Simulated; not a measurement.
# Al2H2Cl4: geometry optimisation

Aim: relax Al2H2Cl4 at this level.

Computed with an electronic-structure code. Level: RKS PBE0-D4/def2-SVP.

## 1. The starting structure

SMILES `[Cl][AlH-]1[Cl+][AlH-]([Cl])[Cl+]1`, 8 atoms, charge 0, spin multiplicity 1.

Atoms are counted from 1 here; the program's logs count them from 0.

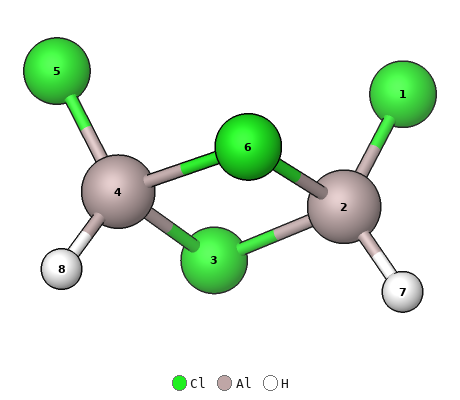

The starting geometry (chlorine green, aluminium light grey, hydrogen white); atoms are numbered from 1 in the order of the file.

As a file:

```xyz
8

Cl    1.71212    0.44577   -2.51864
Al    1.55090    0.31503   -0.42079
Cl    0.37352   -1.60916    0.11193
Al   -1.46595   -0.31042    0.66045
Cl   -2.91011   -0.51208   -0.86198
Cl   -0.23965    1.61649    0.26581
H     2.76662    0.49902    0.56549
H    -1.78747   -0.44465    2.19771
```

## 2. Relaxation

input.yaml reads:

```yaml
crystal:
  periodic: [false, false, false]
  atoms:
    - { symbol: Cl, position_ang: [1.712121, 0.445766, -2.518637] }
    - { symbol: Al, position_ang: [1.5509, 0.315034, -0.42079] }
    - { symbol: Cl, position_ang: [0.373524, -1.609162, 0.111933] }
    - { symbol: Al, position_ang: [-1.465946, -0.310422, 0.660451] }
    - { symbol: Cl, position_ang: [-2.910108, -0.512081, -0.861975] }
    - { symbol: Cl, position_ang: [-0.239646, 1.616488, 0.265812] }
    - { symbol: H, position_ang: [2.766622, 0.499018, 0.565489] }
    - { symbol: H, position_ang: [-1.787467, -0.44465, 2.197709] }
basis:
  gaussian: { orbitals: def2-SVP }
hamiltonian:
  xc: pbe0
  dispersion: d4
output:
  forces: true
relax:
  f_tol: 0.003
  max_steps: 120
```

Command:

```console
dft run input.yaml --threads 1 --pin off --max-ram 2560MiB --backend cpu --events-out ev --progress --plain --runs-dir out
```

The log of the run:

```text
Warning: RAYON_NUM_THREADS=1 ignored (pool sized by the plan → 1); use --threads N
The last accepted step is kept in <dir> (removed where the run ends without a failure and the disk answers)
Engine: dft, x86_64-unknown-linux-gnu
Functional definition: PBE0
  parameter a = 0.25
  parameter kappa = 0.804
  parameter beta = 0.06672455060314922
  exchange = (1 - a)*pbe_x(kappa = kappa, mu = beta*pi^2/3) + a*exact_x
  correlation = pbe_c(beta = beta)
1149 factors; integrals over basis functions are off by at most 1.4e-4 eV
mean field evaluation 1: about -63282.0467 eV, gradient 1.8e1 eV
mean field evaluation 2: about -63282.2382 eV, gradient 1.7e1 eV
mean field evaluation 4: about -63283.0627 eV, gradient 2.9e-1 eV
mean field evaluation 8: about -63283.0654 eV, gradient 9.5e-3 eV
mean field -63283.06540777 eV, -2325.6097589331 hartree, gradient 4.6e-5 eV, S^2 0.000000; 0 other end points of the search recorded, 0 dependent functions left out
the calculation of the forces begins
reference -63283.06544074 eV, -2325.6097601448 hartree; 48, 48 occupied and 70, 70 virtual orbitals, 1149 factors
relax step   1: F+E_penalty+E_count = -63283.36876434 eV  Δ(F+E_penalty+E_count) = +0.000e0 eV  max|allowed force component| = 2.466e-1 eV/Å  Δτ_max = 0.0000 Å  (23 SCF iters, accepted)
these checks for a lower state are left out or cut short: starts, cluster_reference, orbital_swaps, neighbouring_geometries, increment
1149 factors; integrals over basis functions are off by at most 1.4e-4 eV
mean field evaluation 16: about -63283.0708 eV, gradient 4.6e-3 eV
mean field -63283.07323573 eV, -2325.6100466055 hartree, gradient 1.8e-5 eV, S^2 0.000000; 0 other end points of the search recorded, 0 dependent functions left out
the calculation of the forces begins
reference -63283.07326869 eV, -2325.6100478165 hartree; 48, 48 occupied and 70, 70 virtual orbitals, 1149 factors
relax step   2: F+E_penalty+E_count = -63283.37855536 eV  Δ(F+E_penalty+E_count) = -9.791e-3 eV  max|allowed force component| = 7.703e-2 eV/Å  Δτ_max = 0.0223 Å  (24 SCF iters, accepted)
these checks for a lower state are left out or cut short: starts, cluster_reference, orbital_swaps, neighbouring_geometries, increment
1149 factors; integrals over basis functions are off by at most 1.4e-4 eV
mean field -63283.07350113 eV, -2325.6100563587 hartree, gradient 1.8e-5 eV, S^2 0.000000; 0 other end points of the search recorded, 0 dependent functions left out
the calculation of the forces begins
reference -63283.07353406 eV, -2325.6100575687 hartree; 48, 48 occupied and 70, 70 virtual orbitals, 1149 factors
relax step   3: F+E_penalty+E_count = -63283.37964269 eV  Δ(F+E_penalty+E_count) = -1.087e-3 eV  max|allowed force component| = 2.543e-2 eV/Å  Δτ_max = 0.0109 Å  (25 SCF iters, accepted)
these checks for a lower state are left out or cut short: starts, cluster_reference, orbital_swaps, neighbouring_geometries, increment
1149 factors; integrals over basis functions are off by at most 1.4e-4 eV
mean field evaluation 32: about -63283.0735 eV, gradient 4.3e-5 eV
mean field -63283.07350374 eV, -2325.6100564545 hartree, gradient 4.3e-5 eV, S^2 0.000000; 0 other end points of the search recorded, 0 dependent functions left out
the calculation of the forces begins
reference -63283.07353666 eV, -2325.6100576644 hartree; 48, 48 occupied and 70, 70 virtual orbitals, 1149 factors
relax step   4: F+E_penalty+E_count = -63283.37969152 eV  Δ(F+E_penalty+E_count) = -4.883e-5 eV  max|allowed force component| = 4.094e-3 eV/Å  Δτ_max = 0.0013 Å  (18 SCF iters, accepted)
these checks for a lower state are left out or cut short: starts, cluster_reference, orbital_swaps, neighbouring_geometries, increment
1149 factors; integrals over basis functions are off by at most 1.4e-4 eV
mean field -63283.07351983 eV, -2325.6100570458 hartree, gradient 1.3e-5 eV, S^2 0.000000; 0 other end points of the search recorded, 0 dependent functions left out
the calculation of the forces begins
reference -63283.07355275 eV, -2325.6100582557 hartree; 48, 48 occupied and 70, 70 virtual orbitals, 1149 factors
relax step   5: F+E_penalty+E_count = -63283.37969342 eV  Δ(F+E_penalty+E_count) = -1.907e-6 eV  max|allowed force component| = 9.421e-4 eV/Å  Δτ_max = 0.0005 Å  (17 SCF iters, accepted)
1149 factors; integrals over basis functions are off by at most 1.4e-4 eV
mean field -63283.07351983 eV, -2325.6100570458 hartree, gradient 1.3e-5 eV, S^2 0.000000; 1 other end points of the search recorded, 0 dependent functions left out
the calculation of the forces begins
reference -63283.07355275 eV, -2325.6100582557 hartree; 48, 48 occupied and 70, 70 virtual orbitals, 1149 factors
Total energy: -63283.37972634 eV, -2325.6213099277 hartree
Atom 0 at     1.696094     0.441922    -2.503335 Å, force     0.000024     0.000028     0.000281 eV/Å
Atom 1 at     1.544343     0.313584    -0.417578 Å, force    -0.000047    -0.000154    -0.000942 eV/Å
Atom 2 at     0.369340    -1.592678     0.109619 Å, force     0.000355     0.000062     0.000732 eV/Å
Atom 3 at    -1.458860    -0.308849     0.658816 Å, force    -0.000561     0.000121    -0.000762 eV/Å
Atom 4 at    -2.887993    -0.507986    -0.860330 Å, force     0.000161    -0.000019     0.000233 eV/Å
Atom 5 at    -0.237658     1.599974     0.262001 Å, force     0.000188    -0.000032     0.000796 eV/Å
Atom 6 at     2.748840     0.495663     0.564853 Å, force     0.000042     0.000041    -0.000206 eV/Å
Atom 7 at    -1.774107    -0.441640     2.185945 Å, force    -0.000162    -0.000047    -0.000132 eV/Å
Dipole moment:     0.132155     0.007325     0.372952 e Å
```

Wall time 32 s (1 thread of Intel Xeon Platinum 8488C (Sapphire Rapids), shared host); peak memory 0.34 GiB.

Relaxation path:

```tsv
step	energy from step 1 (eV)	largest force component (eV/Å)
1	0.0000	0.2466
2	-0.0098	0.0770
3	-0.0109	0.0254
4	-0.0109	0.0041
5	-0.0109	0.0009
```

Bond lengths before and after, largest changes first:

```tsv
bond	before (Å)	after (Å)	change (Å)
Al2–Cl3	2.318	2.301	-0.017
Al4–Cl6	2.318	2.301	-0.017
Al2–Cl6	2.318	2.300	-0.017
Cl3–Al4	2.318	2.300	-0.017
Al4–Cl5	2.108	2.095	-0.013
Cl1–Al2	2.108	2.095	-0.013
Al2–H7	1.576	1.565	-0.011
Al4–H8	1.576	1.565	-0.011
```

## 3. Outcome

| quantity | value |
| --- | --- |
| energy gained | 0.0109 eV |
| root mean square move | 0.017 Å |
| dipole moment | 1.90 D |

What this shows: Bond lengths: Cl1–Al2 2.095 Å, Al2–Cl3 2.301 Å, Al2–Cl6 2.300 Å, Al2–H7 1.565 Å, Cl3–Al4 2.300 Å, Al4–Cl5 2.095 Å, Al4–Cl6 2.301 Å, Al4–H8 1.565 Å. Angles: Cl1–Al2–Cl3 108.4°, Cl1–Al2–Cl6 108.4°, Cl1–Al2–H7 124.2°, Cl3–Al2–Cl6 90.0°, Cl3–Al2–H7 110.2°, Cl6–Al2–H7 110.2°, Al2–Cl3–Al4 89.9°, Cl3–Al4–Cl5 108.4°, Cl3–Al4–Cl6 90.0°, Cl3–Al4–H8 110.2°, Cl5–Al4–Cl6 108.4°, Cl5–Al4–H8 124.2°, Cl6–Al4–H8 110.2°, Al2–Cl6–Al4 89.9°. No frequencies were computed here.
